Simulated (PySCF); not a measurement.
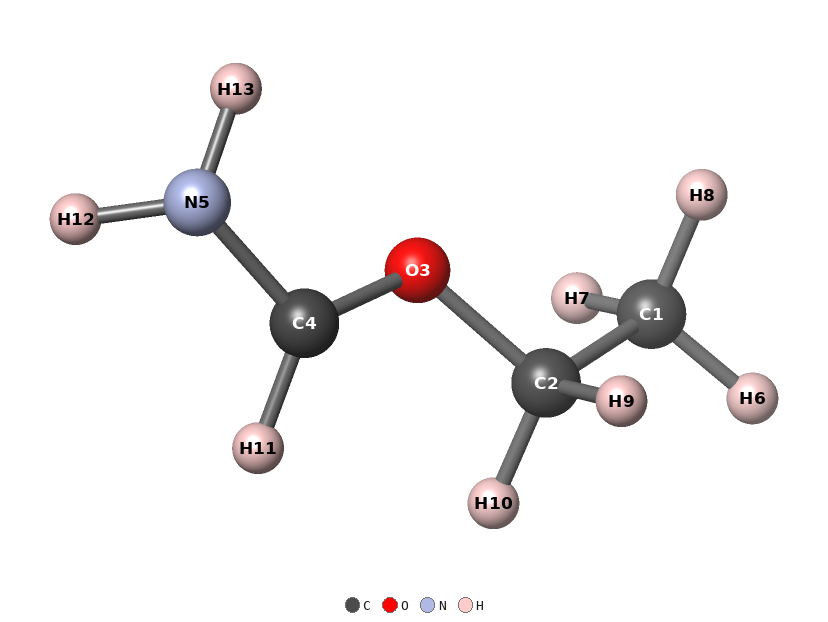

The species is neutral and a spin doublet. Computed geometry: GFN2-xTB optimisation. No frequency run is at hand to confirm it as a minimum. Method: UKS B3LYP, pcH-1 on C H N O, non-relativistic (PySCF 2.14.0). Fermi-contact and spin-dipolar terms alone, no spin-orbit part.

Question: Which nucleus has the largest dipolar (anisotropic) hyperfine coupling?

Answer: 13C at C4: principal values −70.8, −69.1, 139.9 MHz.

List the isotropic and dipolar parts for the nuclei with the largest dipolar parts, one of each equivalent set.

```
atom  isotope  a_iso (MHz)   dipolar part (MHz)
  C4      13C        242.7  −70.8, −69.1, 139.9
  O3      17O        −18.8    −50.4, 23.9, 26.5
 H11       1H         −9.5    −30.9, −3.1, 34.1
 H12       1H         81.7     −8.1, −5.2, 13.3
  N5      14N         40.6     −7.1, −6.1, 13.1
 H13       1H         −8.0     −7.6, −5.6, 13.1
  H9       1H          3.3      −5.0, −3.3, 8.3
 H10       1H          6.5      −3.6, −3.2, 6.7
```

The PySCF run behind this (13 atoms in its input) needed 38 s of wall time on one thread of Arm Neoverse N1, with a peak memory of 0.78 GiB. The host was shared with other jobs.
